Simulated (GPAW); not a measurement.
# Sn K ELNES/XANES of SnO2 (Cassiterite, P4_2/mnm) from DFT

What does one-electron theory with a core hole give for the Sn K edge of SnO2 (Cassiterite, P4_2/mnm)?

Method: X-ray absorption from dipole matrix elements to empty bands, plane-wave PAW LDA, in GPAW 26.7.0.

## (1) The structure

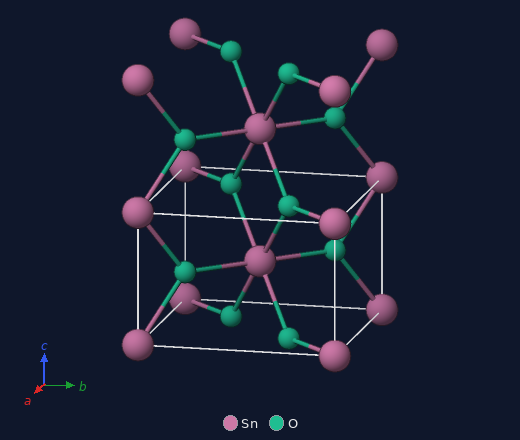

The starting structure, seen slightly off an axis (tin pink, oxygen teal). 1×1×2 cells are drawn. Some periodic images of atoms are drawn too.

As a file:

```cif
data_structure
_symmetry_space_group_name_H-M 'P4_2/mnm'
_symmetry_Int_Tables_number 136
_cell_length_a 4.7380
_cell_length_b 4.7380
_cell_length_c 3.1865
_cell_angle_alpha 90.000
_cell_angle_beta 90.000
_cell_angle_gamma 90.000
_cell_volume 71.53
loop_
_atom_site_label
_atom_site_type_symbol
_atom_site_symmetry_multiplicity
_atom_site_Wyckoff_symbol
_atom_site_fract_x
_atom_site_fract_y
_atom_site_fract_z
_atom_site_occupancy
Sn1 Sn 2 a 0.50000 0.50000 0.50000 1
O1 O 4 f 0.80710 0.19290 0.50000 1
```

## (2) Ground state of the crystal

The ground state comes first: it tells whether the system has a gap, which decides how the excited electron is treated.

scf.py reads:

```python
import numpy as np
from ase import Atoms
from ase.parallel import parprint, paropen
from gpaw import GPAW, PW, FermiDirac, Mixer, MixerDif, setup_paths
from gpaw.test import gen
setup_paths.insert(0, '.')
gen('Sn', name='nch1s', xcname='LDA', corehole=(1, 0, 0), write_xml=True)
from gpaw.mpi import world
world.barrier()

atoms = Atoms('Sn2O4',
    cell=[[4.738, 0, 0],
     [0, 4.738, 0],
     [0, 0, 3.1865]],
    scaled_positions=[[0.5, 0.5, 0.5],
     [0, 0, 0],
     [0.8071, 0.1929, 0.5],
     [0.6929, 0.6929, 0],
     [0.1929, 0.8071, 0.5],
     [0.3071, 0.3071, 0]],
    pbc=True)
atoms.calc = calc = GPAW(legacy_gpaw=True, mode=PW(500), xc='LDA', setups={0: 'nch1s'},
    kpts={'size': (5, 5, 8), 'gamma': True}, occupations=FermiDirac(0.05),
    charge=0, mixer=Mixer(0.1, 5, 50), maxiter=150,
    convergence={'density': 0.0001}, txt='scf.txt')
energy = atoms.get_potential_energy() + calc.get_reference_energy()
ef = calc.get_fermi_level()
out = dict(energy=energy, fermi=ef, forces=atoms.get_forces().tolist())
parprint(f'all-electron energy {energy:.4f} eV, Fermi level {ef:.4f} eV')
ev = np.array([[calc.get_eigenvalues(k, s) for k in range(len(calc.get_ibz_k_points()))] for s in range(calc.get_number_of_spins())])
out['homo'], out['lumo'], out['counts'] = ev[ev < ef].max(), ev[ev > ef].min(), sorted(set((ev < ef).sum((0, 2)).tolist()))
out['filled'] = (ev[:, 0] < ef).sum(1).tolist()
import json
with paropen('out.json', 'w') as f:
    json.dump(out, f)
```

Started as:

```bash
> OMP_NUM_THREADS=1 mpirun -n 4 gpaw python scf.py
```

Numbers of over 12 decimals in the logs are rounded to 6 here.

Log:

```text
Input parameters:
  convergence: {density: 0.0001}
  kpts: {gamma: True,
         size: (5, 5, 8)}
  maxiter: 150
  mixer: {backend: pulay,
          beta: 0.1,
          method: separate,
          nmaxold: 5,
          weight: 50}
  mode: {ecut: 500.0,
         name: pw}
  occupations: {fixmagmom: False,
                name: fermi-dirac,
                width: 0.05}
  setups: {0: nch1s}

Initialize ...

[... PAW data sets ...]

Reference energy: -343842.805895  # eV

Spin-paired calculation

[... convergence settings ...]
Symmetries present (total): 8
  [... symmetry matrices ...]

200 k-points: 5 x 5 x 8 Monkhorst-Pack grid + [0.000000,0.000000,1/16]
45 k-points in the irreducible part of the Brillouin zone
       k-points in crystal coordinates                weights
   0:     0.00000000    0.00000000    0.00000000          1/200
   1:     0.00000000    0.00000000    0.12500000          2/200
   2:     0.00000000    0.00000000    0.25000000          2/200
   3:     0.00000000    0.00000000    0.37500000          2/200
   4:     0.00000000    0.00000000    0.50000000          1/200
   5:     0.20000000   -0.20000000    0.00000000          2/200
   6:     0.20000000   -0.20000000    0.12500000          4/200
   7:     0.20000000   -0.20000000    0.25000000          4/200
   8:     0.20000000   -0.20000000    0.37500000          4/200
   9:     0.20000000   -0.20000000    0.50000000          2/200
          ...
  44:     0.40000000    0.40000000    0.50000000          2/200

Wave functions: Plane wave expansion
  Cutoff energy: 500.000 eV
  Number of coefficients (min, max): 1794, 1843
  Pulay-stress correction: 0.000000 eV/Ang^3 (de/decut=0.000000)
  Using FFTW library
  Wavefunction extrapolation:
    Improved wavefunction reuse through dual PAW basis

Occupation numbers: Fermi-Dirac:
  width: 0.0500  # eV

Eigensolver
   Davidson(niter=2)

Densities:
  Coarse grid: 25*25*18 grid
  Fine grid: 50*50*36 grid
  Total Charge: 0.000000

Density mixing:
  Method: separate
  Backend: pulay
  Linear mixing parameter: 0.1
  old densities: 5
  Width of damping distribution: 1.1
  Damping of long wavelength oscillations: 50

[... Hamiltonian set-up ...]
Number of atoms: 6
Number of atomic orbitals: 34
Number of bands in calculation: 34
Number of valence electrons: 52
Bands to converge: occupied

... initialized

Initializing position-dependent things.

Density initialized from atomic densities
Creating initial wave functions:
  34 bands from LCAO basis set

Positions:
   0 Sn     2.369000    2.369000    1.593250    ( 0.0000,  0.0000,  0.0000)
   1 Sn     0.000000    0.000000    0.000000    ( 0.0000,  0.0000,  0.0000)
   2 O      3.824040    0.913960    1.593250    ( 0.0000,  0.0000,  0.0000)
   3 O      3.282960    3.282960    0.000000    ( 0.0000,  0.0000,  0.0000)
   4 O      0.913960    3.824040    1.593250    ( 0.0000,  0.0000,  0.0000)
   5 O      1.455040    1.455040    0.000000    ( 0.0000,  0.0000,  0.0000)

Unit cell:
           periodic     x           y           z      points  spacing
  1. axis:    yes    4.738000    0.000000    0.000000    25     0.1895
  2. axis:    yes    0.000000    4.738000    0.000000    25     0.1895
  3. axis:    yes    0.000000    0.000000    3.186500    18     0.1770

  Lengths:   4.738000   4.738000   3.186500
  Angles:   90.000000  90.000000  90.000000

Effective grid spacing dv^(1/3) = 0.1853

iter:   1   -47.534579
iter:   2   -44.940251   -0.69  -0.91
iter:   3   -42.307952   -0.50  -1.02
iter:   4   -42.345558   -1.56  -1.41
iter:   5   -42.189629   -2.26  -1.71
iter:   6   -42.190197   -3.63  -2.70
iter:   7   -42.189720c  -4.76  -2.64
iter:   8   -42.188463c  -4.06  -2.81
iter:   9   -42.188444c  -5.68  -3.59
iter:  10   -42.188488c  -5.50  -3.73
iter:  11   -42.188439c  -5.64  -3.54
iter:  12   -42.188439c  -7.24  -4.31c
iter:  13   -42.188438c  -7.41c -4.53c

Converged after 13 iterations.

Dipole moment: (0.000000, 0.000000, -0.000000) |e|*Ang

Energy contributions relative to reference atoms: (reference = -343842.805895)

Kinetic:        +57.044275
Potential:      -47.679835
External:        +0.000000
XC:             -50.864256
Entropy (-ST):   -0.000000
Local:           -0.688623
SIC:             +0.000000
--------------------------
Free energy:    -42.188438
Extrapolated:   -42.188438

Showing only first 2 kpts
 Kpt  Band  Eigenvalues  Occupancy
  0    24      4.91556    2.00000
  0    25      5.71603    1.99998
  0    26      6.84906    0.00003
  0    27     11.64913    0.00000

  1    24      4.96597    2.00000
  1    25      5.58550    2.00000
  1    26      7.82143    0.00000
  1    27     11.97650    0.00000

Fermi level: 6.28901

Gap: 1.133 eV
Transition (v -> c):
  (s=0, k=0, n=25, [0.00, 0.00, 0.00]) -> (s=0, k=0, n=26, [0.00, 0.00, 0.00])
No difference between direct/indirect transitions

Forces in eV/Ang:
  0 Sn    0.00000    0.00000    0.00000
  1 Sn    0.00000    0.00000    0.00000
  2 O    -0.06703    0.06703    0.00000
  3 O     0.04638    0.04638    0.00000
  4 O     0.06703   -0.06703    0.00000
  5 O    -0.04638   -0.04638    0.00000
Scalar-relativistic atomic LDA calculation for Sn (Tin, Z=50)
Core hole in 1s state (1s occupation: 2.0)
750 radial gridpoints.
|------------------------------------------------|
|------------------------------------------------|
[... the atom generator's iteration count ...]

Energy contributions:
-------------------------
Kinetic:    +6433.602378
XC:          -159.347132
Potential: -12443.201828
-------------------------
Total:      -6168.946582

state      eigenvalue         ekin         rmax
-----------------------------------------------
1s^2.0 : -1063.730537  1353.317949        0.019
2s^2.0 :  -160.675785   281.234255        0.106
2p^6.0 :  -144.457695   266.941499        0.085
3s^2.0 :   -30.987638    80.007389        0.308
3p^6.0 :   -25.667637    74.293258        0.301
3d^10.0:   -17.408854    67.551481        0.251
4s^2.0 :    -4.906972    21.601013        0.745
4p^6.0 :    -3.291998    18.274761        0.788
4d^10.0:    -0.952163    12.016196        0.887
5s^2.0 :    -0.396843     2.800661        2.004
5p^2.0 :    -0.142200     1.472983        2.539
-----------------------------------------------
(units: Bohr and Hartree)

Generating PAW setup
Kinetic energy of the core from tauc = 6485.771847213579
Cutoffs:
rc(s)=2.270
rc(p)=2.400
rc(d)=2.240
rc(vbar)=2.250
rc(comp)=2.260
rc(nct)=2.400

Kinetic energy of the core states: 6304.893134
Charge: 0.0
Core electrons: 36.0
Valence electrons: 14.0
Pseudo-core charge: 0.328396
Shape function alpha=1.958
Pseudo-electron charge 6.835440
state    eigenvalue         norm
--------------------------------
5s(2) :    -0.396843     1.152734
*s    :     0.603157
5p(2) :    -0.142200     1.024228
*p    :     0.857800
4d(10):    -0.952163     0.215312
*d    :     0.047837
--------------------------------

Diagonalizing with gridspacing h=0.050

state   all-electron     PAW
-------------------------------
5s:      -0.396843    -0.397377
5p:      -0.142200    -0.142842
4d:      -0.952163    -0.953074
*f:                    0.066259
-------------------------------
all-electron energy -343884.9943 eV, Fermi level 6.2890 eV
```

The job ended after 14 s (4 MPI ranks of Arm Neoverse V2, shared host; peak memory 0.21 GiB; 55 s of CPU time).

The mesh shows a gap of 1.13 eV, so the hole is first treated in a charged cell, without the excited electron.

## (3) Spectrum without a core hole, Sn atom 1

This cheap baseline ignores the attraction of the hole: it shows the absorber's empty states as they are in the ground state. The data set with a hole of occupation 0 only carries the core orbital.

The absorber has 6 O at 2.05 Å (distorted octahedral, site symmetry mmm).

xas.py reads:

```python
import numpy as np
from ase import Atoms
from ase.parallel import parprint, paropen
from gpaw import GPAW, PW, FermiDirac, Mixer, MixerDif, setup_paths
from gpaw.test import gen
setup_paths.insert(0, '.')
gen('Sn', name='nch1s', xcname='LDA', corehole=(1, 0, 0), write_xml=True)
from gpaw.mpi import world
world.barrier()

atoms = Atoms('Sn2O4',
    cell=[[4.738, 0, 0],
     [0, 4.738, 0],
     [0, 0, 3.1865]],
    scaled_positions=[[0.5, 0.5, 0.5],
     [0, 0, 0],
     [0.8071, 0.1929, 0.5],
     [0.6929, 0.6929, 0],
     [0.1929, 0.8071, 0.5],
     [0.3071, 0.3071, 0]],
    pbc=True)
atoms.calc = calc = GPAW(legacy_gpaw=True, mode=PW(500), xc='LDA', setups={0: 'nch1s'},
    kpts={'size': (5, 5, 8), 'gamma': True}, occupations=FermiDirac(0.02),
    charge=0, mixer=Mixer(0.1, 5, 50), maxiter=150,
    convergence={'density': 0.0001}, txt='scf.txt')
energy = atoms.get_potential_energy() + calc.get_reference_energy()
ef = calc.get_fermi_level()
out = dict(energy=energy, fermi=ef, forces=atoms.get_forces().tolist())
parprint(f'all-electron energy {energy:.4f} eV, Fermi level {ef:.4f} eV')
ev = np.array([[calc.get_eigenvalues(k, s) for k in range(len(calc.get_ibz_k_points()))] for s in range(calc.get_number_of_spins())])
out['homo'], out['lumo'], out['counts'] = ev[ev < ef].max(), ev[ev > ef].min(), sorted(set((ev < ef).sum((0, 2)).tolist()))
out['filled'] = (ev[:, 0] < ef).sum(1).tolist()

from ase.units import Ha
from gpaw.xas import dipole_matrix_elements
nb = int(calc.get_number_of_electrons() / 2) + 46
top, nb = nb, nb + 8 + nb // 12
nscf = calc.fixed_density(kpts={'size': (3, 3, 4), 'gamma': True}, nbands=nb,
    convergence={'bands': top, 'eigenstates': 1e-5}, maxiter=60, txt='nscf.txt')
cell = atoms.cell.array
ops = [cell.T @ U.T @ np.linalg.inv(cell.T) for U in nscf.wfs.kd.symmetry.op_scc]
filled = [26]  # bands filled in the ground state, by spin
E = np.arange(-25, 34, 0.1)
fwhm = np.interp(E, [4, 25], [8.49, 8.49])
Y, X, zero, highest = 0, 0, 1e9, 1e9
for spin in range(nscf.get_number_of_spins()):
    wfs = nscf.wfs
    A = dipole_matrix_elements(wfs.setups[0])
    eps = np.zeros((wfs.kd.nibzkpts, nb))
    d = np.zeros((3, A.shape[1], wfs.kd.nibzkpts, nb), complex)
    for kpt in wfs.kpt_u:
        if kpt.s == spin and 0 in kpt.P_ani:
            eps[kpt.k] = kpt.eps_n * Ha
            d[:, :, kpt.k] = (kpt.weight * wfs.nspins / 2) ** 0.5 * np.inner(A, kpt.P_ani[0])
    world.sum(eps)
    world.sum(d)
    T = np.einsum('amkn,bmkn->abkn', d, d.conj()).real
    T = sum(np.einsum('ai,ijkn,bj->abkn', R, T, R) for R in ops) / len(ops)
    empty = np.ones_like(eps, bool) & (np.arange(nb) >= filled[spin])
    zero, highest = min(zero, eps[empty].min()), min(highest, eps[:, top - 1].min())
    lines = [(eps, T, empty)] if spin == 0 else lines + [(eps, T, empty)]
for eps, T, empty in lines:
    f = np.einsum('aakn->akn', T).reshape(3, -1)
    x = eps.ravel() - zero
    w = np.interp(x, E, fwhm) / 2.35482
    g = np.exp(-0.5 * ((E[:, None] - x) / w) ** 2) / (w * (2 * np.pi) ** 0.5)
    Y = Y + (f * empty.ravel()) @ g.T
    X = X + (f * ~empty.ravel()) @ g.T
out.update(E=E.round(2).tolist(), xas=Y.tolist(), xes=X.tolist(), zero=zero, valid=highest - zero, nk=len(eps), nb=nb)
for i in range(0, len(E), 10):
    parprint(f'{E[i]:7.2f}', *(f'{v:10.3e}' for v in Y[:, i]))
import json
with paropen('out.json', 'w') as f:
    json.dump(out, f)
```

Started as:

```bash
> OMP_NUM_THREADS=1 mpirun -n 4 gpaw python xas.py
```

Log:

```text
Input parameters:
  convergence: {density: 0.0001}
  kpts: {gamma: True,
         size: (5, 5, 8)}
  maxiter: 150
  mixer: {backend: pulay,
          beta: 0.1,
          method: separate,
          nmaxold: 5,
          weight: 50}
  mode: {ecut: 500.0,
         name: pw}
  occupations: {fixmagmom: False,
                name: fermi-dirac,
                width: 0.02}
  setups: {0: nch1s}

Initialize ...

[...]
*d    :     0.047837
--------------------------------

Diagonalizing with gridspacing h=0.050

state   all-electron     PAW
-------------------------------
5s:      -0.396843    -0.397377
5p:      -0.142200    -0.142842
4d:      -0.952163    -0.953074
*f:                    0.066259
-------------------------------
all-electron energy -343884.9943 eV, Fermi level 6.3992 eV
[...]
32.00  1.193e-08  1.193e-08  9.382e-09
  33.00  1.120e-08  1.120e-08  8.626e-09
[key lines of the parts left out:]
Converged after 13 iterations.
Dipole moment: (0.000000, 0.000000, -0.000000) |e|*Ang
Free energy:    -42.188438
Fermi level: 6.39919
```

The job ended after 20 s (4 MPI ranks; peak memory 0.24 GiB; 80 s of CPU time).

The Sn K spectrum, Sn atom 1, no core hole (energy from the lowest empty level; intensity scaled to a mean of 1 over the first 20 eV; polarised curves are means over the symmetry-equivalent atoms):

| E (eV) | isotropic | ε ⊥ c | ε ∥ c |
| --- | --- | --- | --- |
| -2.0 | 0.04 | 0.05 | 0.03 |
| -0.5 | 0.09 | 0.11 | 0.06 |
| 1.0 | 0.19 | 0.22 | 0.13 |
| 2.5 | 0.35 | 0.41 | 0.25 |
| 4.0 | 0.59 | 0.66 | 0.44 |
| 5.5 | 0.88 | 0.96 | 0.72 |
| 7.0 | 1.17 | 1.24 | 1.05 |
| 8.5 | 1.41 | 1.44 | 1.37 |
| 10.0 | 1.54 | 1.51 | 1.60 |
| 11.5 | 1.53 | 1.45 | 1.67 |
| 13.0 | 1.40 | 1.32 | 1.58 |
| 14.5 | 1.23 | 1.15 | 1.40 |
| 16.0 | 1.06 | 1.00 | 1.19 |
| 17.5 | 0.93 | 0.88 | 1.02 |
| 19.0 | 0.83 | 0.79 | 0.90 |
| 20.5 | 0.76 | 0.73 | 0.82 |
| 22.0 | 0.72 | 0.70 | 0.76 |
| 23.5 | 0.71 | 0.70 | 0.73 |
| 25.0 | 0.71 | 0.71 | 0.70 |
| 26.5 | 0.70 | 0.71 | 0.67 |
| 28.0 | 0.67 | 0.69 | 0.62 |
| 29.5 | 0.62 | 0.65 | 0.55 |
| 31.0 | 0.56 | 0.60 | 0.48 |

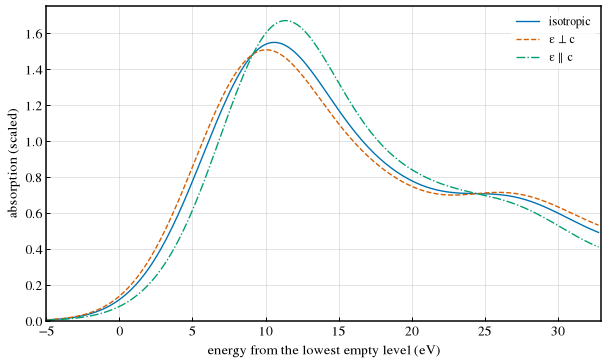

The Sn K edge, Sn atom 1, no core hole: main maxima at 10.6 eV.

Main maxima below 29 eV (height): 10.6 eV (1.55). A K edge sees empty p states on the absorber.

The same matrix elements for filled bands give the Sn K emission of Sn atom 1 (ground-state approximation; energy from the lowest empty level, largest value 1):

| E (eV) | emission |
| --- | --- |
| -24.0 | 0.04 |
| -22.5 | 0.07 |
| -21.0 | 0.10 |
| -19.5 | 0.13 |
| -18.0 | 0.15 |
| -16.5 | 0.15 |
| -15.0 | 0.15 |
| -13.5 | 0.17 |
| -12.0 | 0.25 |
| -10.5 | 0.41 |
| -9.0 | 0.62 |
| -7.5 | 0.83 |
| -6.0 | 0.98 |
| -4.5 | 0.99 |
| -3.0 | 0.86 |
| -1.5 | 0.64 |
| 0.0 | 0.41 |
| 1.5 | 0.23 |
| 3.0 | 0.11 |

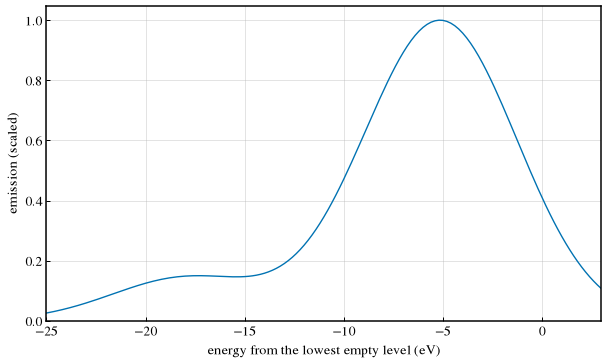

X-ray emission from the filled bands.

Emission maxima: -5.2 eV (1.00).

## (4) Supercell without a hole, the energy reference

The photon energy needs a difference of total energies, so the cell and mesh of the coming hole run are first run without a hole.

scf.py, as its differences from that of step 2:

```diff
@@ -10,15 +10,33 @@
 
-atoms = Atoms('Sn2O4',
-    cell=[[4.738, 0, 0],
-     [0, 4.738, 0],
-     [0, 0, 3.1865]],
-    scaled_positions=[[0.5, 0.5, 0.5],
+atoms = Atoms('Sn8O16',
+    cell=[[-4.738, 4.738, 0],
+     [-4.738, -4.738, 0],
+     [4.738, 0, 6.373]],
+    scaled_positions=[[0.125, 0.625, 0.25],
+     [0.625, 0.125, 0.25],
+     [0.375, 0.875, 0.75],
+     [0.875, 0.375, 0.75],
      [0, 0, 0],
-     [0.8071, 0.1929, 0.5],
-     [0.6929, 0.6929, 0],
-     [0.1929, 0.8071, 0.5],
-     [0.3071, 0.3071, 0]],
+     [0.5, 0.5, 0],
+     [0.25, 0.25, 0.5],
+     [0.75, 0.75, 0.5],
+     [0.8179, 0.625, 0.25],
+     [0.3179, 0.125, 0.25],
+     [0.0679, 0.875, 0.75],
+     [0.5679, 0.375, 0.75],
+     [0, 0.3071, 0],
+     [0.5, 0.8071, 0],
+     [0.25, 0.5571, 0.5],
+     [0.75, 0.0571, 0.5],
+     [0.4321, 0.625, 0.25],
+     [0.9321, 0.125, 0.25],
+     [0.6821, 0.875, 0.75],
+     [0.1821, 0.375, 0.75],
+     [0, 0.6929, 0],
+     [0.5, 0.1929, 0],
+     [0.25, 0.9429, 0.5],
+     [0.75, 0.4429, 0.5]],
     pbc=True)
 atoms.calc = calc = GPAW(legacy_gpaw=True, mode=PW(500), xc='LDA', setups={0: 'nch1s'},
-    kpts={'size': (5, 5, 8), 'gamma': True}, occupations=FermiDirac(0.05),
+    kpts={'size': (2, 2, 2), 'gamma': True}, occupations=FermiDirac(0.02),
     charge=0, mixer=Mixer(0.1, 5, 50), maxiter=150,
```

Started as:

```bash
> OMP_NUM_THREADS=1 mpirun -n 4 gpaw python scf.py
```

Log:

```text
Input parameters:
  convergence: {density: 0.0001}
  kpts: {gamma: True,
         size: (2, 2, 2)}
  maxiter: 150
  mixer: {backend: pulay,
          beta: 0.1,
          method: separate,
          nmaxold: 5,
          weight: 50}
  mode: {ecut: 500.0,
         name: pw}
  occupations: {fixmagmom: False,
                name: fermi-dirac,
                width: 0.02}
  setups: {0: nch1s}

Initialize ...

[...]
warnings.warn('Using symmetrized grid: ({},{},{}).\n'.format(*N_c))
<dir> UserWarning: Initial realspace grid (35,35,42) inconsistent with symmetries.
  warnings.warn(
<dir> UserWarning: Using symmetrized grid: (42,42,42).

  warnings.warn('Using symmetrized grid: ({},{},{}).\n'.format(*N_c))
<dir> UserWarning: Using symmetrized grid: (42,42,42).

  warnings.warn('Using symmetrized grid: ({},{},{}).\n'.format(*N_c))
all-electron energy -1375539.9146 eV, Fermi level 6.3992 eV
[key lines of the parts left out:]
Converged after 16 iterations.
Dipole moment: (-0.000077, 0.000026, 0.000000) |e|*Ang
Free energy:   -168.691012
Fermi level: 6.39916
```

Elapsed: 66 s, on 4 MPI ranks; peak memory 0.33 GiB.

Reference energy: -1375539.915 eV with the cores included.

(Continued in part 2 of 3.)

[Banner, clock and machine lines of the logs are left out without a mark of their own.]

[Logs are printed without paths, hosts, clocks, repeated set-up lines and the standing remarks that a program may print on its own settings, such as how far it seeks lower states.]

[Hosts, paths, dates, database ids (printed as entryN), source tags and the programs' standing remarks are cut or masked in the printed files.]

[Lists of maxima count a maximum above −3 eV only where it reaches 4 % of the highest in the window and stands out from its surroundings by 2 % of it (1.5 % where it reaches 55 %); shoulders and weaker maxima are passed over, and of the rest the first, up to two pre-edge ones and the few strongest are named.]
